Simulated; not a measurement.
Single-point calculation, with input and output: WS2

The run: single-point calculation of WS2 (slab, 6 atoms in the cell). Method and program: DFT, PBE, dispersion d3bj, plane waves, PAW, PAW set soft_1, no spin polarisation.

The run did not end well. Figures and captions count atoms from 1; the log counts them from 0 in places.

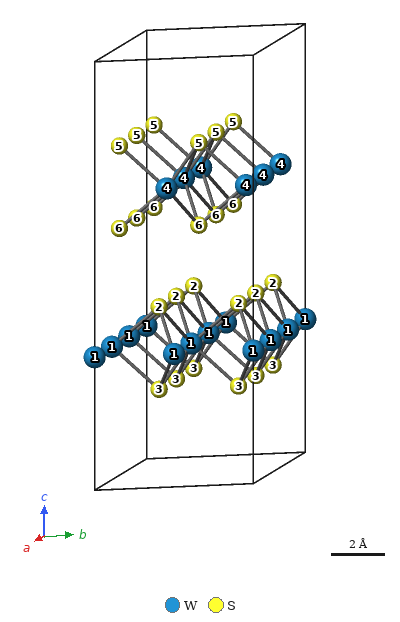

**Figure 1.** The structure as given in the input (ball-and-stick view of the 3 × 2 repeat of the cell, with the vacuum cut short, seen slightly off an axis; atoms are numbered from 1 in the order of the input). An atom can appear more than once, as a periodic image. Near neighbours in the periodic cell (some may lie outside the picture): W has 6 S at 2.41 Å; S has 3 W at 2.41 Å.

## The input
```yaml
crystal:
  lattice:
    - [3.1595945778, 0.0, 0.0]
    - [-1.5797972889, 2.7362891701, 0.0]
    - [0.0, 0.0, 23.8037625957]
  atoms:
    - { symbol: W, position: [0.0, 0.0, 0.2552511958] }
    - { symbol: S, position: [0.3333333333, 0.6666666667, 0.3213300692] }
    - { symbol: S, position: [0.3333333333, 0.6666666667, 0.1890457436] }
    - { symbol: W, position: [0.6666666667, 1.8333333333, 0.5157503215] }
    - { symbol: S, position: [0.3333333333, 1.1666666666, 0.5819569064] }
    - { symbol: S, position: [0.3333333333, 1.1666666666, 0.4496714667] }
basis:
  ecutwfc: 420
kpoints:
  mp_grid: { grid: [9, 9, 1] }
hamiltonian:
  xc: pbe
  pseudopotentials: { kind: paw, paw: { folder: soft_1 } }
  dispersion: d3bj
scf:
  occupations: { method: gaussian, width: 0.05 }
  max_iter: 3
output:
  forces: true
  eigenvalues: true
efield:
  axis: 3
  dipole_correction: true
  ramp_width: 0.04
```

Machine: 1 thread of Arm Neoverse N1, 98 GiB of memory available, shared host.

Command:
```bash
dft run input.yaml --threads 1 --pin off --max-ram 3072MiB --backend cpu --events-out ev --progress --plain --runs-dir out
```

## Log
```
Engine: dft, aarch64-unknown-linux-gnu
Pseudopotentials: kind: paw
Pseudopotential: W, paw, valence charge 14, recommended cutoff 420 eV (normal), [file]
Pseudopotential: S, paw, valence charge 6, recommended cutoff 420 eV (normal), [file]
Functional definition: PBE
  parameter kappa = 0.804
  parameter beta = 0.06672455060314922
  exchange = pbe_x(kappa = kappa, mu = beta*pi^2/3)
  correlation = pbe_c(beta = beta)
Crystal: 6 atoms, lattice volume = 205.797 Å³
Basis set: ecut = 420 eV, 3979 PW (Γ), exchange–correlation on 48×48×320 points (8 copies of the dense FFT grid, shifted against one another)
Bands: 32, of which v1, the nominal top of the filled ones, is band 26 counted from 1 (25 counted from 0)
Symmetry: 2 space group operations
k-points: 25 of 81 (time reversal used)
Non-local potential: W, projectors of the file, l = 0: 3, l = 1: 2, l = 2: 2, l = 3: 1
Non-local potential: S, projectors of the file, l = 0: 2, l = 1: 2, l = 2: 1
PAW form: soft (Blöchl's): semilocal exchange-correlation on the pseudo side does not see the compensation charge
PAW one-centre angular grid: W, 590 points (default); XC on 64 Gauss nodes
PAW one-centre angular grid: S, 110 points (default); XC on 64 Gauss nodes
Initial density: superposition of atomic densities (neutral atoms: chi_scale 0, normalization atom)
Initial wavefunctions: pseudopotential atomic-orbital guess
Functional: x = pbe(κ = 0.804, μ = 0.2195149727645171), c = pbe(β = 0.06672455060314922)
SCF iter   1: F=—  HF=-24387.993182 eV  |F-HF|=—  |Δ(HF+E_count)|=         —  Δρ=3.40e-2  dr2=2.71e0  ethr=3.10e-3  p=-0.000 e·Å  D=-3.99e-7 V/Å  ΔV_dip=0.00 eV  dr2_dipole=1.54e-11  V_vac-E_F(+/−)=5.59/5.59 eV  ⟨swp⟩=7.6  Hψ=10746  notcnv=0
efield: sawtooth ramp at fractional position 0.8655 (placed from the atoms, in the widest stretch of the axis that holds none; the zero of the levels goes with the place), width 0.0400; the density the first Hamiltonian is built on has a dipole p = -0.000 e·Å; the dipole correction subtracts the counter field D = -3.99e-7 V/Å, which shifts the + side's vacuum level by +0.00 eV against the − side's; the planar-averaged density in the ramp window peaks in size at 5.6e-7 e/Å³
preconditioner: auto → none  [insulator: Δε(μ)=1.465 eV  Ē_g=8.736 eV  σ=0.050 eV  W_gap=1.00  n_scr=16 (ndim 8)  ℏωp=15.5 eV  f_vac=0.464  D(μ)=0.00/eV (n_scr^D=0)  ε∞_Penn≈4.2]
SCF iter   2: F=—  HF=-24387.255590 eV  |F-HF|=—  |Δ(HF+E_count)|=   7.38e-1  Δρ=1.48e-2  dr2=4.92e-1  ethr=3.10e-3  p=0.000 e·Å  D=2.20e-6 V/Å  ΔV_dip=-0.00 eV  dr2_dipole=3.52e-10  V_vac-E_F(+/−)=4.76/4.76 eV  ⟨swp⟩=7.4  Hψ=7453  notcnv=0
SCF iter   3: F=—  HF=-24387.310007 eV  |F-HF|=—  |Δ(HF+E_count)|=   5.44e-2  Δρ=1.22e-2  dr2=8.87e-1  ethr=9.46e-4  p=-0.000 e·Å  D=-8.70e-6 V/Å  ΔV_dip=0.00 eV  dr2_dipole=4.34e-9  V_vac-E_F(+/−)=4.34/4.34 eV  ⟨swp⟩=9.7  Hψ=6947  notcnv=0
Error: did not converge after 3 iterations: dr2 = 8.87e-1 (threshold 1.00e-7), under the density mixer `msr1`, which `scf.mixing.algorithm: auto` chose by the deck's other keys (type `scf.mixing.algorithm: msr1` to keep it); raise `scf.max_iter`, which need not help a stalled SCF, or adjust the mixing (`scf.mixing`) or, under a smearing, its width (`scf.occupations.width`, in either direction: another width is another result); this SCF holds its density and magnetisation to the symmetry operations that it keeps, and cannot end on a state that breaks one of them: if the state sought breaks one, re-run with `crystal.symmetry.detect: false`, without `crystal.symmetry.time_reversal: true`, on a non-collinear deck whose state breaks time reversal, with `crystal.symmetry.time_reversal: false` beside it (there exact exchange or a DFT+U term alone can polarise the run; a magnetic state wants starting moments), where the deck allows it (that run may end on another state, and need not converge either); this run sums exchange and correlation on more points than the dense box has (`basis.xc_grid`), where a deck that converges on the dense box may not converge: try another level (where the key is left out runs that use forces, runs that use the stress, dielectric runs by a finite field, finite-displacement phonons, runs of phonons.displacement_patterns under a GGA or a meta-GGA, phonons by method: dfpt, dielectric runs by the response, runs on support functions, runs on PAW files under a meta-GGA or a hybrid on one, runs at kind: all_electron or under a hybrid on a GGA, runs under a text's formulas of a gradient, and runs on PAW files that evaluate rPW86 or Becke's exchange or LYP's correlation can take a finer level, which can go by the root key accuracy; a number is taken as typed), or, where it is served, `1`, the dense box, on which forces and the stress change with where the atoms sit on the grid; a lower level also moves a field's Born charges, by the response (dielectric, § Limitations, in the input reference) or by a finite field; under a meta-GGA, try another mixer (`scf.mixing.algorithm: anderson` or `broyden`); mind that the stability of the state on which such a run converges can go unchecked at the default of `scf.lower_state_search`; see `basis.xc_grid`, Limitations — the other mixer that `auto` picks from is left to try (`scf.mixing.algorithm: broyden`); it can need more iterations, either can converge an SCF that the other leaves open, and the two can end on different states; the input reference at `scf.mixing.algorithm` says more, and from which start to try it
```

## What the run reported

- outcome: not converged
- wall time: 31 s
- peak memory: 0.39 GiB

## What went wrong

The input was spoiled on purpose: too few SCF iterations. The cap is below what the field needs. The run did not converge: “did not converge after 3 iterations: dr2 = 8.87e-1 (threshold 1.00e-7), under the density mixer `msr1`, which `scf.mixing.algorithm: auto` chose by the deck's other keys (type `scf.mixing.algorithm: msr1` to keep it) …” Its last values are not results.
